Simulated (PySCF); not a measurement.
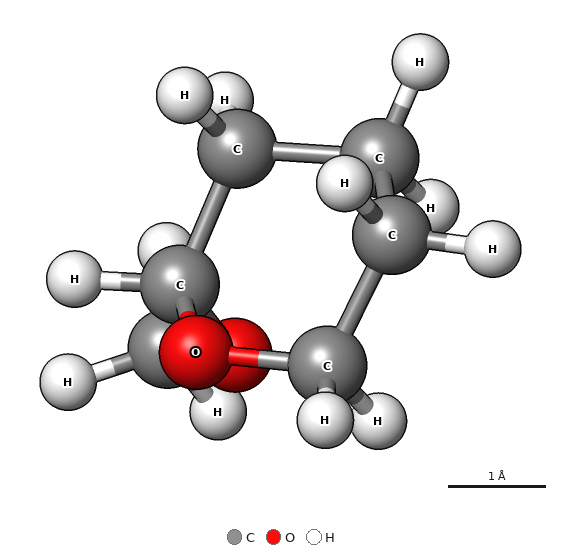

*The input geometry (ball-and-stick view, seen at a tilt).*

Bond lengths as drawn: C–C 1.53 to 1.54 Å, C–H 1.09 to 1.10 Å and C–O 1.39 to 1.42 Å.

**Geometry relaxation of C6H12O2**

System: C6H12O2.
Method: PBE0-D3(BJ)/def2-SVP geometry optimisation from a GFN2-xTB Hessian, gas phase (PySCF 2.14.0).

**Output**
```
step      E/eV     max force
  0    -10492.28760   0.9091
  1    -10492.33208   0.2438
  2    -10492.33058   0.1783
  3    -10492.33367   0.0393
  4    -10492.33447   0.0434
  5    -10492.33475   0.1522
  6    -10492.33533   0.0446
  7    -10492.33573   0.0267
  8    -10492.33629   0.0777
  9    -10492.33651   0.0296
 10    -10492.33664   0.0103
```

**Trajectory as extended XYZ (Å, eV, eV/Å), 11 frames, from step=0 to step=10**
```
20
Properties=species:S:1:pos:R:3:forces:R:3 step=0 energy=-10492.28760
C     2.6157    0.0001   -0.6864   -0.7660   0.1870   0.0740
O     1.2919    0.4408   -0.5482   -0.1140  -0.0750   0.4110
C     0.7396    0.2804    0.7461   -0.0340   0.0260  -0.0110
C    -0.0181   -1.0524    0.8637   -0.0190   0.6570  -0.6280
C    -1.2360   -1.0263   -0.0560    0.0030   0.2550   0.5800
C    -2.0877    0.1935    0.2864    0.7230   0.1290  -0.2930
C    -1.2205    1.4465    0.1865   -0.0140  -0.3170   0.4310
O    -0.0842    1.3666    1.0347    0.0220  -0.3340  -0.3070
H     2.9117    0.2455   -1.7047    0.2400   0.0070  -0.3080
H     2.7012   -1.0831   -0.5371    0.1280  -0.3250   0.0090
H     3.2821    0.5086    0.0203    0.2560   0.1320   0.1850
H     1.5431    0.3283    1.4991    0.1490   0.0000   0.0440
H     0.6521   -1.8718    0.6004    0.2440  -0.2970   0.0020
H    -0.3307   -1.1750    1.9022   -0.0430  -0.0880   0.3480
H    -1.8141   -1.9456    0.0552   -0.1640  -0.3010  -0.0610
H    -0.8968   -0.9522   -1.0913    0.0810  -0.0580  -0.3440
H    -2.4699    0.0998    1.3052   -0.2040   0.0020   0.3210
H    -2.9333    0.2813   -0.3967   -0.3520   0.0540  -0.1800
H    -0.8905    1.5917   -0.8491    0.0280   0.1110  -0.2470
H    -1.7607    2.3339    0.5219   -0.1650   0.2360  -0.0280
20
Properties=species:S:1:pos:R:3:forces:R:3 step=1 energy=-10492.33208
C     2.5660   -0.0328   -0.6907    0.0370   0.0670   0.0990
O     1.2935    0.5168   -0.5106    0.2070  -0.1240   0.0240
C     0.7446    0.3225    0.7701   -0.0260   0.0330   0.0360
C     0.0216   -1.0221    0.8568    0.0070  -0.0030   0.0480
C    -1.2050   -1.0262   -0.0465    0.0160   0.0000  -0.0610
C    -2.0736    0.1886    0.2589   -0.0250   0.0140   0.0610
C    -1.2366    1.4558    0.2003    0.0110   0.0350  -0.0490
O    -0.1084    1.3795    1.0521   -0.0040  -0.0630  -0.0380
H     2.9044    0.2355   -1.7023   -0.0160  -0.0200   0.0300
H     2.5812   -1.1415   -0.6055   -0.0420   0.1570  -0.0070
H     3.3012    0.3759    0.0421   -0.1750  -0.0930  -0.1420
H     1.5512    0.3825    1.5274   -0.0200  -0.0080  -0.0130
H     0.7171   -1.8361    0.5936   -0.0140   0.0150   0.0160
H    -0.2784   -1.1803    1.9077    0.0320   0.0120  -0.0420
H    -1.7747   -1.9614    0.0743    0.0080   0.0070  -0.0040
H    -0.8739   -0.9833   -1.0991   -0.0150  -0.0090   0.0330
H    -2.5070    0.0915    1.2714    0.0170   0.0030  -0.0520
H    -2.9156    0.2655   -0.4490    0.0160   0.0060   0.0170
H    -0.9049    1.6475   -0.8381   -0.0180  -0.0070   0.0550
H    -1.8079    2.3328    0.5394    0.0040  -0.0230  -0.0110
20
Properties=species:S:1:pos:R:3:forces:R:3 step=2 energy=-10492.33058
C     2.5867    0.0006   -0.6855    0.0850  -0.0630  -0.0940
O     1.2839    0.4513   -0.5267   -0.1480   0.0960  -0.0260
C     0.7437    0.2841    0.7610    0.0040  -0.0080  -0.0240
C    -0.0005   -1.0454    0.8543    0.0120  -0.0620   0.0720
C    -1.2298   -1.0288   -0.0452    0.0020  -0.0250  -0.0680
C    -2.0761    0.2009    0.2634   -0.0770  -0.0160   0.0350
C    -1.2203    1.4535    0.2001    0.0160   0.0310  -0.0420
O    -0.0880    1.3562    1.0430   -0.0200   0.0300   0.0150
H     2.8968    0.2070   -1.7206   -0.0270   0.0080   0.0290
H     2.6868   -1.0873   -0.5138    0.0120  -0.0740   0.0060
H     3.2848    0.5174   -0.0036    0.0930   0.0440   0.0670
H     1.5554    0.3336    1.5119   -0.0040   0.0020  -0.0040
H     0.6816   -1.8706    0.5892   -0.0140   0.0270   0.0030
H    -0.2961   -1.1984    1.9071    0.0040   0.0090  -0.0350
H    -1.8151   -1.9549    0.0755    0.0130   0.0240   0.0060
H    -0.8999   -0.9925   -1.0986   -0.0130   0.0010   0.0440
H    -2.5074    0.1105    1.2770    0.0190   0.0050  -0.0350
H    -2.9212    0.2927   -0.4398    0.0290  -0.0040   0.0200
H    -0.8944    1.6423   -0.8399    0.0010  -0.0090   0.0310
H    -1.7761    2.3386    0.5434    0.0110  -0.0160   0.0020
20
Properties=species:S:1:pos:R:3:forces:R:3 step=3 energy=-10492.33367
C     2.5739   -0.0208   -0.6889   -0.0140   0.0330   0.0160
O     1.2902    0.4924   -0.5155    0.0320  -0.0100   0.0000
C     0.7438    0.3080    0.7676   -0.0020   0.0050   0.0070
C     0.0131   -1.0311    0.8568    0.0030   0.0020   0.0060
C    -1.2129   -1.0266   -0.0482    0.0010  -0.0020  -0.0060
C    -2.0744    0.1930    0.2608   -0.0010   0.0070   0.0080
C    -1.2305    1.4551    0.2000   -0.0010   0.0030  -0.0060
O    -0.1017    1.3699    1.0493   -0.0010  -0.0110  -0.0090
H     2.8969    0.2196   -1.7110   -0.0030   0.0040  -0.0150
H     2.6196   -1.1202   -0.5663   -0.0130  -0.0140   0.0000
H     3.2960    0.4314    0.0199   -0.0040  -0.0140  -0.0020
H     1.5517    0.3638    1.5227   -0.0040   0.0000  -0.0020
H     0.7038   -1.8489    0.5945   -0.0010   0.0030   0.0040
H    -0.2863   -1.1859    1.9070    0.0070   0.0020  -0.0050
H    -1.7880   -1.9585    0.0700    0.0020   0.0000   0.0010
H    -0.8809   -0.9836   -1.0993   -0.0020  -0.0030   0.0030
H    -2.5050    0.0974    1.2731    0.0010   0.0010  -0.0080
H    -2.9177    0.2761   -0.4441    0.0030   0.0000   0.0030
H    -0.9002    1.6455   -0.8375   -0.0040  -0.0010   0.0080
H    -1.7963    2.3342    0.5411    0.0010  -0.0050  -0.0040
20
Properties=species:S:1:pos:R:3:forces:R:3 step=4 energy=-10492.33447
C     2.5653   -0.0292   -0.6913   -0.0130  -0.0140   0.0100
O     1.2935    0.5093   -0.5083    0.0320  -0.0060   0.0130
C     0.7442    0.3186    0.7727    0.0010  -0.0040  -0.0100
C     0.0202   -1.0242    0.8597    0.0000   0.0030  -0.0130
C    -1.2036   -1.0257   -0.0490   -0.0060   0.0000   0.0180
C    -2.0720    0.1898    0.2582    0.0090   0.0010  -0.0150
C    -1.2342    1.4559    0.1994   -0.0060  -0.0110   0.0140
O    -0.1075    1.3753    1.0517    0.0000   0.0120   0.0050
H     2.8950    0.2304   -1.7070    0.0060  -0.0030   0.0030
H     2.5838   -1.1340   -0.5976   -0.0040   0.0430  -0.0040
H     3.2962    0.3867    0.0315   -0.0190  -0.0200  -0.0190
H     1.5498    0.3775    1.5301    0.0000   0.0030   0.0020
H     0.7149   -1.8395    0.6010    0.0000   0.0010   0.0000
H    -0.2804   -1.1793    1.9090   -0.0040  -0.0020   0.0100
H    -1.7743   -1.9605    0.0678    0.0010   0.0000   0.0020
H    -0.8697   -0.9819   -1.0990    0.0040   0.0010  -0.0090
H    -2.5045    0.0921    1.2688   -0.0030  -0.0010   0.0080
H    -2.9140    0.2692   -0.4485    0.0000  -0.0030  -0.0020
H    -0.9023    1.6485   -0.8365    0.0020   0.0010  -0.0120
H    -1.8053    2.3318    0.5394    0.0010   0.0000  -0.0010
20
Properties=species:S:1:pos:R:3:forces:R:3 step=5 energy=-10492.33475
C     2.5481   -0.0454   -0.6964    0.0000  -0.0270   0.0450
O     1.2994    0.5429   -0.4940    0.1090  -0.0610   0.0140
C     0.7454    0.3384    0.7828   -0.0040  -0.0030  -0.0090
C     0.0332   -1.0115    0.8641   -0.0030   0.0010  -0.0130
C    -1.1864   -1.0243   -0.0503   -0.0040   0.0040   0.0180
C    -2.0674    0.1837    0.2517    0.0080  -0.0050  -0.0090
C    -1.2406    1.4574    0.2008   -0.0070  -0.0060   0.0060
O    -0.1181    1.3855    1.0594    0.0030   0.0120   0.0110
H     2.8897    0.2403   -1.7022    0.0050  -0.0180   0.0390
H     2.5186   -1.1559   -0.6458   -0.0030   0.1520  -0.0070
H     3.2975    0.3103    0.0448   -0.1010  -0.0490  -0.0920
H     1.5472    0.4024    1.5443   -0.0040   0.0020   0.0010
H     0.7354   -1.8218    0.6104   -0.0030   0.0010  -0.0010
H    -0.2706   -1.1689    1.9121   -0.0070   0.0000   0.0100
H    -1.7494   -1.9640    0.0649    0.0010   0.0010   0.0030
H    -0.8489   -0.9791   -1.0992    0.0040   0.0030  -0.0080
H    -2.5069    0.0811    1.2590    0.0010  -0.0030   0.0050
H    -2.9050    0.2565   -0.4609    0.0020  -0.0030  -0.0020
H    -0.9044    1.6556   -0.8326    0.0000  -0.0010  -0.0100
H    -1.8219    2.3272    0.5395    0.0020  -0.0010  -0.0010
20
Properties=species:S:1:pos:R:3:forces:R:3 step=6 energy=-10492.33533
C     2.5506   -0.0412   -0.6959    0.0020  -0.0090   0.0090
O     1.2983    0.5351   -0.4961    0.0290  -0.0130   0.0090
C     0.7454    0.3335    0.7814   -0.0010  -0.0010  -0.0060
C     0.0302   -1.0145    0.8638   -0.0030   0.0000  -0.0070
C    -1.1897   -1.0247   -0.0500   -0.0010   0.0020   0.0080
C    -2.0677    0.1851    0.2522    0.0030  -0.0050  -0.0040
C    -1.2385    1.4570    0.2011   -0.0030  -0.0020   0.0010
O    -0.1155    1.3829    1.0587    0.0030   0.0090   0.0080
H     2.8886    0.2356   -1.7047    0.0030  -0.0050   0.0150
H     2.5324   -1.1481   -0.6329   -0.0040   0.0440  -0.0060
H     3.2959    0.3288    0.0376   -0.0270  -0.0180  -0.0250
H     1.5477    0.3961    1.5424    0.0000   0.0020   0.0000
H     0.7307   -1.8261    0.6095    0.0000  -0.0010  -0.0020
H    -0.2737   -1.1713    1.9120   -0.0050   0.0010   0.0060
H    -1.7547   -1.9631    0.0654    0.0000   0.0000   0.0020
H    -0.8522   -0.9801   -1.0991    0.0030   0.0020  -0.0030
H    -2.5072    0.0832    1.2596    0.0010  -0.0020   0.0030
H    -2.9053    0.2597   -0.4603    0.0000  -0.0020  -0.0020
H    -0.9028    1.6548   -0.8327    0.0000  -0.0010  -0.0070
H    -1.8177    2.3278    0.5403    0.0000   0.0010   0.0000
20
Properties=species:S:1:pos:R:3:forces:R:3 step=7 energy=-10492.33573
C     2.5457   -0.0445   -0.6981    0.0210  -0.0150  -0.0040
O     1.3006    0.5424   -0.4917   -0.0070   0.0050   0.0070
C     0.7459    0.3380    0.7844   -0.0010   0.0020  -0.0010
C     0.0329   -1.0114    0.8661   -0.0010  -0.0010  -0.0020
C    -1.1854   -1.0247   -0.0495    0.0010   0.0010   0.0010
C    -2.0661    0.1835    0.2508    0.0000  -0.0050  -0.0040
C    -1.2394    1.4569    0.2003    0.0000  -0.0010   0.0020
O    -0.1176    1.3858    1.0601    0.0010   0.0040   0.0040
H     2.8894    0.2454   -1.7015    0.0030  -0.0070   0.0200
H     2.5148   -1.1515   -0.6535   -0.0010   0.0260  -0.0060
H     3.2931    0.3042    0.0431   -0.0140  -0.0100  -0.0160
H     1.5467    0.4020    1.5470    0.0010   0.0010  -0.0010
H     0.7348   -1.8223    0.6142    0.0010  -0.0020  -0.0010
H    -0.2727   -1.1674    1.9140   -0.0020   0.0010   0.0020
H    -1.7487   -1.9640    0.0659    0.0000  -0.0010   0.0010
H    -0.8466   -0.9799   -1.0983    0.0010   0.0010   0.0000
H    -2.5067    0.0810    1.2576   -0.0010  -0.0010   0.0050
H    -2.9026    0.2560   -0.4630   -0.0010  -0.0020  -0.0020
H    -0.9024    1.6545   -0.8331    0.0010   0.0000  -0.0070
H    -1.8208    2.3268    0.5378   -0.0020   0.0020   0.0010
20
Properties=species:S:1:pos:R:3:forces:R:3 step=8 energy=-10492.33629
C     2.5274   -0.0608   -0.7041   -0.0150  -0.0030   0.0310
O     1.3077    0.5744   -0.4763    0.0620  -0.0450  -0.0130
C     0.7472    0.3576    0.7951    0.0000  -0.0020   0.0030
C     0.0451   -0.9985    0.8717    0.0020   0.0010   0.0040
C    -1.1668   -1.0226   -0.0516   -0.0010  -0.0030   0.0030
C    -2.0606    0.1766    0.2451    0.0010   0.0050  -0.0030
C    -1.2455    1.4582    0.2013    0.0000   0.0000   0.0010
O    -0.1275    1.3966    1.0674   -0.0010  -0.0030  -0.0050
H     2.8873    0.2534   -1.6941   -0.0010  -0.0020   0.0110
H     2.4472   -1.1671   -0.7041   -0.0010   0.0660  -0.0030
H     3.2884    0.2247    0.0516   -0.0430  -0.0160  -0.0320
H     1.5437    0.4266    1.5623   -0.0040   0.0000   0.0010
H     0.7542   -1.8055    0.6268   -0.0030   0.0040   0.0030
H    -0.2666   -1.1548    1.9179    0.0010   0.0000  -0.0030
H    -1.7221   -1.9675    0.0593    0.0030   0.0030   0.0000
H    -0.8225   -0.9734   -1.0984    0.0000   0.0000  -0.0010
H    -2.5062    0.0682    1.2492    0.0000   0.0000   0.0010
H    -2.8936    0.2421   -0.4736    0.0000   0.0010   0.0000
H    -0.9048    1.6603   -0.8303   -0.0010  -0.0010   0.0040
H    -1.8371    2.3221    0.5371    0.0020  -0.0040  -0.0020
20
Properties=species:S:1:pos:R:3:forces:R:3 step=9 energy=-10492.33651
C     2.5305   -0.0571   -0.7044    0.0210  -0.0110  -0.0050
O     1.3066    0.5665   -0.4799   -0.0080   0.0040  -0.0010
C     0.7472    0.3535    0.7925    0.0000  -0.0010   0.0030
C     0.0426   -1.0007    0.8725    0.0010   0.0000   0.0000
C    -1.1707   -1.0238   -0.0492    0.0000  -0.0010  -0.0010
C    -2.0615    0.1778    0.2465   -0.0010   0.0010   0.0010
C    -1.2438    1.4573    0.1994    0.0010   0.0010  -0.0010
O    -0.1249    1.3949    1.0642   -0.0010  -0.0010  -0.0010
H     2.8944    0.2666   -1.6904   -0.0020  -0.0120   0.0270
H     2.4580   -1.1629   -0.7120    0.0030   0.0290  -0.0040
H     3.2836    0.2285    0.0580   -0.0150  -0.0090  -0.0170
H     1.5445    0.4222    1.5588    0.0010   0.0010   0.0000
H     0.7499   -1.8092    0.6279    0.0010   0.0010   0.0000
H    -0.2683   -1.1546    1.9192    0.0000  -0.0010   0.0000
H    -1.7276   -1.9673    0.0641    0.0000   0.0000   0.0000
H    -0.8276   -0.9770   -1.0966    0.0000  -0.0010   0.0000
H    -2.5059    0.0721    1.2515    0.0000   0.0000  -0.0010
H    -2.8953    0.2439   -0.4712    0.0000   0.0000   0.0000
H    -0.9039    1.6568   -0.8329    0.0000   0.0000   0.0020
H    -1.8330    2.3232    0.5343    0.0000  -0.0010  -0.0010
20
Properties=species:S:1:pos:R:3:forces:R:3 step=10 energy=-10492.33664
C     2.5274   -0.0595   -0.7054    0.0050   0.0000  -0.0030
O     1.3077    0.5713   -0.4779   -0.0090   0.0050   0.0000
C     0.7474    0.3567    0.7939    0.0000   0.0000   0.0000
C     0.0447   -0.9986    0.8735    0.0000   0.0000   0.0000
C    -1.1678   -1.0237   -0.0491    0.0000   0.0000  -0.0010
C    -2.0606    0.1768    0.2458    0.0000   0.0000   0.0000
C    -1.2446    1.4575    0.1991    0.0000  -0.0010   0.0000
O    -0.1264    1.3967    1.0647    0.0000   0.0000   0.0000
H     2.8968    0.2701   -1.6866    0.0000  -0.0010   0.0050
H     2.4464   -1.1637   -0.7240    0.0010  -0.0020  -0.0030
H     3.2802    0.2126    0.0609    0.0020  -0.0020   0.0020
H     1.5440    0.4264    1.5608    0.0010   0.0000   0.0000
H     0.7533   -1.8063    0.6301    0.0000   0.0000   0.0000
H    -0.2668   -1.1524    1.9200    0.0000   0.0000   0.0000
H    -1.7234   -1.9680    0.0640    0.0000   0.0000   0.0000
H    -0.8242   -0.9767   -1.0963    0.0000  -0.0010   0.0000
H    -2.5054    0.0705    1.2506    0.0000   0.0000  -0.0010
H    -2.8940    0.2416   -0.4724    0.0000   0.0000   0.0000
H    -0.9043    1.6571   -0.8329    0.0000   0.0000   0.0000
H    -1.8354    2.3224    0.5334    0.0000   0.0000   0.0000
```

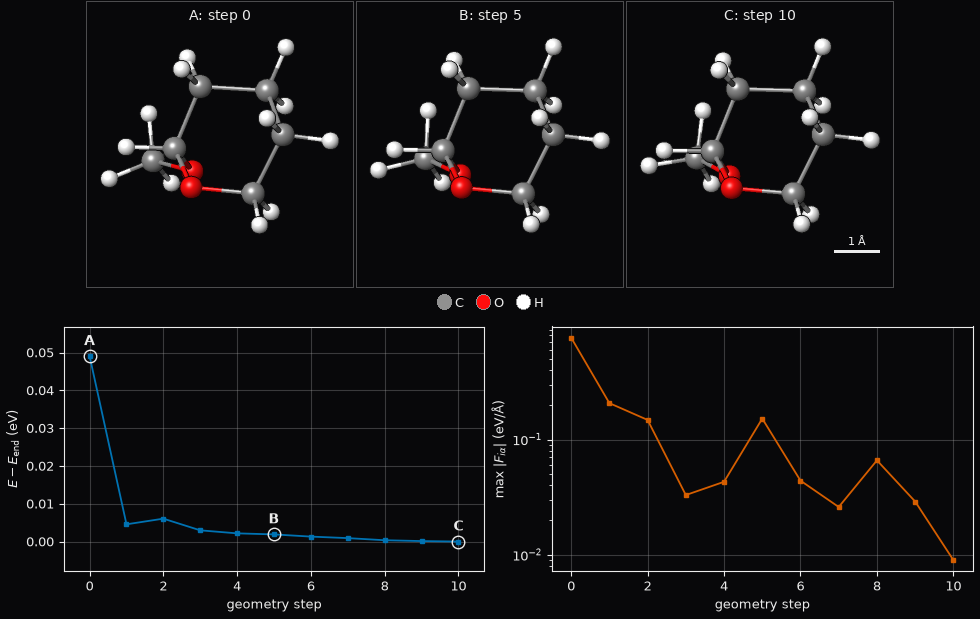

*Frames of the relaxation (ball-and-stick view, seen at a tilt) above the curves, on which the letters mark them (steps are counted from 0).*

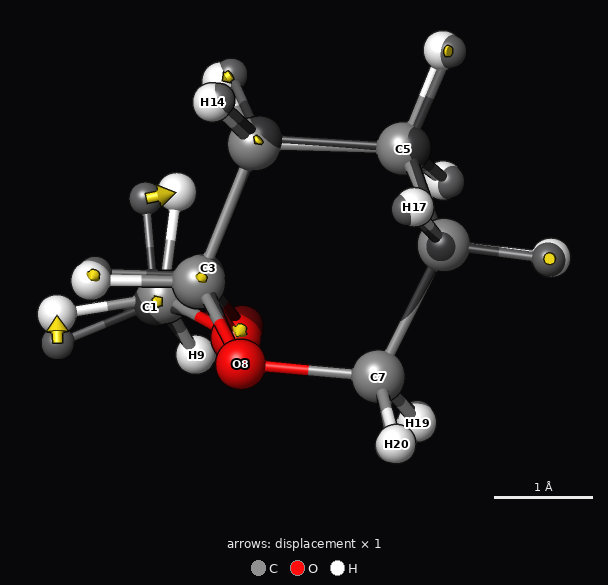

*Start (faint) and end (solid) with the displacements as yellow arrows, at true length (ball-and-stick view, seen at a tilt). The two geometries are laid on each other by the best rigid fit.*

The largest move after the best rigid fit is that of H10, 0.33 Å. By element the largest moves are H 0.33 Å, O 0.15 Å, C 0.11 Å. Distances before and after: C1–H9 1.088 → 1.099 Å, C1–H10 1.097 → 1.107 Å, C1–O2 1.402 → 1.392 Å, O2–C3 1.416 → 1.406 Å. Over 10 geometry steps the energy falls by 0.049 eV. The largest force component goes from 0.77 to 0.009 eV/Å. (Atoms are counted from 1 in the order of the input.)

The run was set up as follows.

**The input**
```
{"job": {"kind": "geom", "xc": "PBE0", "basis": "def2-SVP", "d3": "d3bj", "grid": 1, "maxiter": 40}, "charge": 0, "multiplicity": 1}
C      2.615660     0.000096    -0.686435
O      1.291874     0.440752    -0.548188
C      0.739556     0.280384     0.746142
C     -0.018091    -1.052368     0.863696
C     -1.236008    -1.026251    -0.056042
C     -2.087708     0.193514     0.286423
C     -1.220527     1.446478     0.186525
O     -0.084158     1.366581     1.034654
H      2.911699     0.245518    -1.704687
H      2.701226    -1.083076    -0.537067
H      3.282056     0.508648     0.020346
H      1.543119     0.328285     1.499094
H      0.652069    -1.871785     0.600365
H     -0.330748    -1.174975     1.902205
H     -1.814081    -1.945603     0.055199
H     -0.896766    -0.952221    -1.091349
H     -2.469912     0.099759     1.305197
H     -2.933260     0.281282    -0.396674
H     -0.890475     1.591720    -0.849068
H     -1.760671     2.333939     0.521945
```

The first line tells a small driver script what to run in PySCF; the rest is the geometry in Å.

Launch command:
```bash
OMP_NUM_THREADS=1 python <driver script> task.json out
```

**Summary**

| quantity | value |
| --- | --- |
| outcome | converged |
| total energy | −385.586263 hartree |
| hardware | 1 CPU thread, shared host |
| wall time | 2.6 min |
| peak memory | 0.72 GiB |

Hardware: one thread of Arm Neoverse V1. The machine was shared with other jobs.
